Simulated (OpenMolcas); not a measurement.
Run report: CF$_{4}$, geometry relaxation (part 1 of 4)

- system: CF$_{4}$
- method: CASSCF/ANO-S-VDZP (OpenMolcas 26.06)

The geometry comes from this level: PBE0-D4/def2-TZVP.

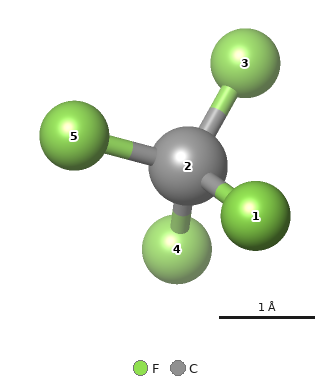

Figure 1. The structure as given in the input (ball-and-stick view, seen at a tilt; atoms are numbered from 1 in the order of the input). Bond lengths as drawn: C–F 1.32 Å.

Summary:

- outcome: converged
- total energy: −435.833413 hartree
- CASSCF energy: −435.833413 hartree
- basis functions: 70
- hardware: 1 thread of Intel Xeon @ 2.50GHz (Skylake/Cascade Lake), 176 GiB of memory available, shared host
- wall time: 43 s
- peak memory: 0.084 GiB

The input:
```
>>> EXPORT MOLCAS_PRINT=2
&GATEWAY
Coord
5
angstrom
F       -0.850100       0.025300       0.989500
C        0.010000      -0.014700      -0.008300
F        1.157500      -0.501300       0.420100
F       -0.464000      -0.786000      -0.966200
F        0.196600       1.203000      -0.476700
Basis
ANO-S-VDZP
Group
NoSym
RICD
>>> COPY $CurrDir/step2.RasOrb $Project.RasOrb
>>> EXPORT MOLCAS_MAXITER=40
>>> Do While
&SEWARD
&RASSCF
FileOrb
$Project.RasOrb
Spin
1
Nactel
6 0 0
Inactive
18
Ras2
6
OrbListing
Nothing
&SLAPAF
>>> EndDo
```

Run as:
```bash
export MOLCAS_MEM=1860
pymolcas step3.inp > step3.log
```

What the program printed:
```
--- Start Module: gateway ---

                                              &GATEWAY

                       available to each process: 1.9 GB of memory, 1 thread

++    Symmetry information:
      ---------------------

                    Character Table for C1

                             E
                    a        1  x, y, xy, Rz, z, xz, Ry, yz, Rx, I
--

++    Basis set information:
      ----------------------

      Basis set label: F.ANO-S...3S2P1D.

      Electronic valence basis set:
      ------------------
      Associated Effective Charge   9.000000 au
      Associated Actual Charge      9.000000 au
      Nuclear Model: Point charge

      Shell  nPrim  nBasis  Cartesian Spherical Contaminant
         s      10       3        X
         p       6       2        X
         d       3       1                 X

      Basis set label: C.ANO-S...3S2P1D.

      Electronic valence basis set:
      ------------------
      Associated Effective Charge   6.000000 au
      Associated Actual Charge      6.000000 au
      Nuclear Model: Point charge

      Shell  nPrim  nBasis  Cartesian Spherical Contaminant
         s      10       3        X
         p       6       2        X
         d       3       1                 X

      Basis set label: F.ANO-S...3S2P1D.

      Electronic valence basis set:
      ------------------
      Associated Effective Charge   9.000000 au
      Associated Actual Charge      9.000000 au
      Nuclear Model: Point charge

      Shell  nPrim  nBasis  Cartesian Spherical Contaminant
         s      10       3        X
         p       6       2        X
         d       3       1                 X
--

++    Molecular structure info:
      -------------------------

                    ************************************************
                    **** Cartesian Coordinates / bohr, angstrom ****
                    ************************************************

     Center  Label                x              y              z                     x              y              z
        1      F1              -1.606456       0.047810       1.869884             -0.850100       0.025300       0.989500
        2      C2               0.018897      -0.027779      -0.015685              0.010000      -0.014700      -0.008300
        3      F3               2.187358      -0.947320       0.793874              1.157500      -0.501300       0.420100
        4      F4              -0.876833      -1.485325      -1.825853             -0.464000      -0.786000      -0.966200
        5      F5               0.371520       2.273341      -0.900832              0.196600       1.203000      -0.476700

                    ***************************************
                    *    InterNuclear Distances / bohr    *
                    ***************************************

               1 F1            2 C2            3 F3            4 F4            5 F5
    1 F1       0.000000
    2 C2       2.490554        0.000000
    3 F3       4.067076        2.490615        0.000000
    4 F4       4.067103        2.490679        4.067147        0.000000
    5 F5       4.067216        2.490578        4.067180        4.067138        0.000000

                    *******************************************
                    *    InterNuclear Distances / angstrom    *
                    *******************************************

               1 F1            2 C2            3 F3            4 F4            5 F5
    1 F1       0.000000
    2 C2       1.317944        0.000000
    3 F3       2.152204        1.317977        0.000000
    4 F4       2.152218        1.318011        2.152242        0.000000
    5 F5       2.152278        1.317957        2.152259        2.152237        0.000000

                    **************************************
                    *    Valence Bond Angles / degree    *
                    **************************************
                          Atom centers                 Phi
                      1 F1       2 C2       3 F3       109.47
                      1 F1       2 C2       4 F4       109.47
                      1 F1       2 C2       5 F5       109.48
                      3 F3       2 C2       4 F4       109.47
                      3 F3       2 C2       5 F5       109.47
                      4 F4       2 C2       5 F5       109.47
--

            Nuclear Potential Energy            206.22005516 au

--- Stop Module: gateway /rc=_RC_ALL_IS_WELL_ ---

>>> COPY step2.RasOrb step3.RasOrb

>>> EXPORT MOLCAS_MAXITER = 40

--- Start Module: seward ---

                                              &SEWARD

                       available to each process: 1.9 GB of memory, 1 thread

               SEWARD will generate:
                  Multipole Moment integrals up to order  2
                  Kinetic Energy integrals
                  Nuclear Attraction integrals (point charge)
                  One-Electron Hamiltonian integrals
                  Velocity integrals
                  Orbital angular momentum around (  0.0189  -0.0279  -0.0157 )
                  Velocity quadrupole around (  0.0189  -0.0279  -0.0157 )
                  RI decomposed two-electron repulsion integrals stored Cholesky style
                   - acCD auxiliary basis
                   - CD Threshold:   1.00E-04

                   Integrals are discarded if absolute value <: 1.00E-14
                   Integral cutoff threshold is set to       <: 1.00E-16

            Nuclear Potential Energy            206.22005516 au

      Basis set specifications :
      Symmetry species         a
      Basis functions           70

--- Stop Module: seward /rc=_RC_ALL_IS_WELL_ ---
--- Module seward spent 1 second ---

--- Start Module: rasscf ---

                                              &RASSCF

                       available to each process: 1.9 GB of memory, 1 thread

      Header of the ONEINT file:
      --------------------------

      OrdInt status: non-squared

      Cartesian coordinates in angstrom:
      -----------------------------------------------------
      No.  Label        X            Y            Z
      -----------------------------------------------------
       1   F1        -0.85010000   0.02530000   0.98950000
       2   C2         0.01000000  -0.01470000  -0.00830000
       3   F3         1.15750000  -0.50130000   0.42010000
       4   F4        -0.46400000  -0.78600000  -0.96620000
       5   F5         0.19660000   1.20300000  -0.47670000
      -----------------------------------------------------
      Nuclear repulsion energy =  206.22005516

++    Wave function specifications:
      -----------------------------

      Number of closed shell electrons          36
      Number of electrons in active shells       6
      Max number of holes in RAS1 space          0
      Max nr of electrons in RAS3 space          0
      Number of inactive orbitals               18
      Number of active orbitals                  6
      Number of secondary orbitals              46
      Spin quantum number                      0.0
      State symmetry                             1
--

++    Orbital specifications:
      -----------------------

      Symmetry species                           1
                                                 a
      Frozen orbitals                            0
      Inactive orbitals                         18
      Active orbitals                            6
      RAS1 orbitals                              0
      RAS2 orbitals                              6
      RAS3 orbitals                              0
      Secondary orbitals                        46
      Deleted orbitals                           0
      Number of basis functions                 70
--

++    CI expansion specifications:
      ----------------------------

      Number of CSFs                           175
      Number of spin combinations              210
      Number of determinants                   400
      Number of root(s) required                 1
      Root chosen for geometry opt.              1
      CI root used                               1

      highest root included in the CI            1
      max. size of the explicit Hamiltonian    175
--

++    Optimization specifications:
      ----------------------------

      RASSCF algorithm: LK RI/DF
      Maximum number of macro iterations       200
      Maximum number of SX iterations          100
      Threshold for RASSCF energy            1.000E-08
      Threshold for max MO rotation          1.000E-01
      Threshold for max BLB element          1.000E-04
      Level shift parameter                  5.000E-01
      Make Quasi-Newton update
--

      The MO-coefficients are taken from the file:
      step3.RasOrb
      Title: RASSCF average (pseudo-natural) orbitals

      Total molecular charge    0.00

      ************************************************************************************************************************
      *                                            Wave function control section                                             *
      ************************************************************************************************************************

                                         RASSCF iterations: Energy and convergence statistics
                                         ----------------------------------------------------

          iter iter root      energy       change     param      element    value   shift minimum  type update hh:mm:ss
 Nr of preliminary CI iterations:   1
 ###############################################################################
 ###    WARNING: Large orbital rotation.                                     ###
 ###############################################################################
      Molecular orbital  24 of symmetry 1 MO space 2  weight is    0.365867
        1   1   67    1  -435.74482562    0.00E+00   5.04E-01*  20  44 1  5.12E-02*  0.00   0.00    SX    NO    0:00:00
        2   1   55    1  -435.78488096   -4.01E-02*  2.95E-01*  19  36 1  4.08E-02*  0.00   0.00    SX    NO    0:00:00
        3   1   22    1  -435.79248773   -7.61E-03*  9.88E-02   21  36 1  2.10E-02*  0.00   0.00    SX    NO    0:00:00
        4   1   23    1  -435.79382898   -1.34E-03* -8.05E-02   19  36 1  9.29E-03*  0.00   0.00    SX    NO    0:00:00
        5   1   22    1  -435.79418148   -3.53E-04* -6.16E-02   19  36 1 -5.87E-03*  0.00   0.71    QN   YES    0:00:00
        6   1   22    1  -435.79437319   -1.92E-04* -1.56E-01*  19  36 1 -2.15E-03*  0.00   2.50    QN   YES    0:00:00
        7   1   21    1  -435.79461876   -2.46E-04* -3.07E-01*   9  22 1  9.36E-04*  0.00   2.50    QN   YES    0:00:00
        8   1   22    1  -435.79503731   -4.19E-04* -9.37E-02    9  36 1 -6.51E-03*  0.00   1.47    SX   YES    0:00:00
        9   1   21    1  -435.79586986   -8.33E-04* -9.02E-02    9  23 1 -1.37E-03*  0.00   2.50    LS   YES    0:00:00
       10   1   22    1  -435.79667688   -8.07E-04* -2.87E-01*   9  36 1  7.36E-03*  0.00   2.50    QN   YES    0:00:00
       11   1   22    1  -435.79769871   -1.02E-03*  1.66E-01*   9  36 1  2.39E-02*  0.00   0.89    QN   YES    0:00:00
       12   1   31    1  -435.79491104    2.79E-03*  8.75E-02    1  36 1  1.47E-02*  0.00  -0.50    LS   YES    0:00:00
       13   1   21    1  -435.79653599   -1.62E-03* -1.64E-01*   9  36 1  8.53E-03*  0.00   2.50    QN   YES    0:00:00
       14   1   21    1  -435.79994250   -3.41E-03*  1.35E-01*   9  36 1  2.87E-02*  0.00   2.50    SX   YES    0:00:00
       15   1   12    1  -435.80954175   -9.60E-03*  1.06E-01*   9  36 1  9.15E-03*  0.00   2.50    LS   YES    0:00:00
       16   1   21    1  -435.81563995   -6.10E-03*  7.32E-02    9  36 1 -5.94E-03*  0.00   2.02    LS   YES    0:00:00
       17   1   13    1  -435.81794402   -2.30E-03* -1.76E-01*   9  36 1 -1.62E-02*  0.00   1.52    QN   YES    0:00:00
       18   1   39    1  -435.80130626    1.66E-02* -9.17E-02    9  36 1 -4.44E-02*  0.00  -0.50    LS   YES    0:00:00
       19   1   12    1  -435.81108962   -9.78E-03* -1.57E-01*   9  36 1 -2.94E-02*  0.00   2.50    QN   YES    0:00:00
       20   1   20    1  -435.81884012   -7.75E-03* -1.50E-01*   9  36 1 -1.81E-02*  0.00   1.17    QN   YES    0:00:00
       21   1   21    1  -435.81791279    9.27E-04*  8.73E-02    9  23 1  2.11E-02*  0.00   0.38    SX   YES    0:00:00
       22   1   14    1  -435.82385399   -5.94E-03*  6.33E-02    9  23 1  8.91E-03*  0.00   2.01    LS   YES    0:00:00
       23   1   15    1  -435.82609118   -2.24E-03* -6.91E-02    9  21 1  3.45E-03*  0.00   1.51    QN   YES    0:00:00
       24   1   13    1  -435.82727377   -1.18E-03*  5.71E-02   21  36 1 -6.24E-03*  0.00   1.33    QN   YES    0:00:00
       25   1   14    1  -435.82448808    2.79E-03*  4.68E-02    9  21 1  5.38E-03*  0.00  -0.50    LS   YES    0:00:00
       26   1   13    1  -435.82686084   -2.37E-03*  5.29E-02   21  36 1 -5.64E-03*  0.00   2.50    LS   YES    0:00:00
       27   1   15    1  -435.82849747   -1.64E-03* -6.18E-02   21  36 1 -8.46E-03*  0.00   1.72    QN   YES    0:00:00
       28   1   14    1  -435.83005488   -1.56E-03* -7.73E-02   21  36 1 -8.97E-03*  0.00   2.14    QN   YES    0:00:00
       29   1   14    1  -435.83133836   -1.28E-03* -5.25E-02   21  36 1 -6.63E-03*  0.00   1.93    LS   YES    0:00:00
       30   1   14    1  -435.83171830   -3.80E-04*  3.54E-02   21  36 1 -5.36E-03*  0.00   1.45    QN   YES    0:00:00
       31   1   12    1  -435.83214155   -4.23E-04*  3.64E-02   21  36 1 -1.90E-03*  0.00   2.27    LS   YES    0:00:00
       32   1   13    1  -435.83232107   -1.80E-04*  1.68E-02    9  36 1 -2.27E-03*  0.00   1.22    QN   YES    0:00:00
       33   1   12    1  -435.83245150   -1.30E-04*  2.01E-02   21  36 1  1.24E-03*  0.00   1.90    QN   YES    0:00:00
       34   1   12    1  -435.83253440   -8.29E-05*  9.62E-03   21  36 1  1.00E-03*  0.00   1.38    QN   YES    0:00:00
       35   1   11    1  -435.83255131   -1.69E-05*  2.60E-03   21  36 1  4.61E-04*  0.00   1.30    QN   YES    0:00:00
       36   1   10    1  -435.83255473   -3.42E-06*  1.15E-03   13  22 1 -1.09E-04*  0.00   1.33    QN   YES    0:00:00
       37   1    9    1  -435.83255577   -1.04E-06*  1.09E-03   18  34 1  6.04E-05   0.00   1.34    QN   YES    0:00:00
       38   1    9    1  -435.83255626   -4.95E-07*  1.11E-03   21  36 1 -9.67E-05   0.00   1.54    QN   YES    0:00:00
       39   1    9    1  -435.83255656   -2.99E-07*  5.30E-04   21  36 1 -6.35E-05   0.00   1.43    QN   YES    0:00:00
       40   1    8    1  -435.83255665   -9.30E-08* -1.09E-04    9  36 1  2.93E-05   0.00   1.26    QN   YES    0:00:00
       41   1    7    1  -435.83255667   -1.28E-08* -3.14E-05    9  36 1  1.24E-05   0.00   1.18    QN   YES    0:00:00
       42   1    5    1  -435.83255667   -7.93E-10  -1.33E-05    9  36 1  3.77E-06   0.00   2.50    QN   YES    0:00:00
      Convergence after 42 iterations
       43   1    5    1  -435.83255667   -2.01E-10  -1.33E-05   15  46 1 -1.11E-06   0.00   2.50    QN   YES    0:00:00

      ************************************************************************************************************************
                                                      Wave function printout:
                       occupation of active orbitals, and spin coupling of open shells (u,d: Spin up or down)
      ************************************************************************************************************************

      Note: transformation to natural orbitals
      has been made, which may change the order of the CSFs.

      printout of CI-coefficients larger than  0.05 for root  1
      energy=    -435.832557
      conf/sym  111111     Coeff  Weight
             1  222000  -0.98521 0.97064
            13  220020   0.05301 0.00281
            18  2udud0   0.05017 0.00252
            29  202200   0.08218 0.00675
            38  ud2u0d  -0.05017 0.00252
            46  022002   0.05301 0.00281
            47  2uudd0  -0.05314 0.00282
            52  u2u0dd  -0.05363 0.00288
            54  uu2d0d  -0.05314 0.00282

      Natural orbitals and occupation numbers for root  1
      sym 1:   1.982670   1.974792   1.982670   0.025773   0.017048   0.017048

      ************************************************************************************************************************
      *                                                    Final results                                                     *
      ************************************************************************************************************************

++    Final optimization conditions:
      ------------------------------

      Average CI energy                            -435.83255667
      RASSCF energy for state  1                   -435.83255667
      Super-CI energy                                -0.00000000
      RASSCF energy change                           -0.00000000
      Max change in MO coefficients              -2.116E-05
      Max non-diagonal density matrix element    -1.326E-05
      Maximum BLB matrix element                 -1.113E-06
      (orbital pair  15,  46 in symmetry   1)
      Norm of electronic gradient            6.634E-06
--

      Final state energy(ies):
      ------------------------

::    RASSCF root number  1 Total energy:   -435.83255667
      Von Neumann Entropy (Root   1) =  0.24106

      Mulliken population analysis for root number:  1
      -----------------------------------------------

++    Molecular charges:
      ------------------

      Mulliken charges per centre
      ---------------------------

                F1      C2      F3      F4      F5
      Total    9.1918  5.2753  9.1919  9.1919  9.1491

      N-E     -0.1918  0.7247 -0.1919 -0.1919 -0.1491

      Total electronic charge=   42.000000

      Total            charge=   -0.000000
--

      Expectation values of various properties for root number:  1
      -----------------------------------------------------------
```
